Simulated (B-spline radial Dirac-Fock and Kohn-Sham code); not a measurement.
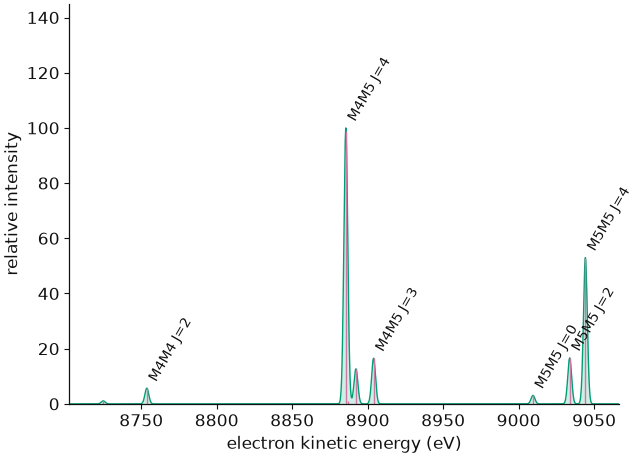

**Figure.** The Auger multiplet of an L3 hole with both final holes in M45, lines labelled by the leading pair of holes and J, broadened by 3.0 eV full width. Kinetic energies count from the vacuum level; very weak lines are left out. Lines are named by their largest jj component, which in light atoms can differ from the customary names. System: radium in charge state +7 (Ra⁷⁺) ([Xe] 4f14 5d10 6s2 6p1). Level of theory: Dirac–Fock ΔSCF energies in intermediate coupling of the two holes, Coulomb rates, valence shells as spectators; calculated with a B-spline radial atomic code.

The strongest line is L3-M4M5 J=4 at 8.8855 keV (47 % of the multiplet), followed by L3-M5M5 J=4 at 9.0442 keV (25 %), L3-M5M5 J=2 at 9.0338 keV (8.0 %), L3-M4M5 J=3 at 8.9039 keV (7.9 %). The lines shown span 8.725 keV to 9.044 keV.

Cost: the run behind this took 69 s (wall time) on one thread of Intel Xeon Platinum 8488C (Sapphire Rapids). The host was shared, so the time is rough.
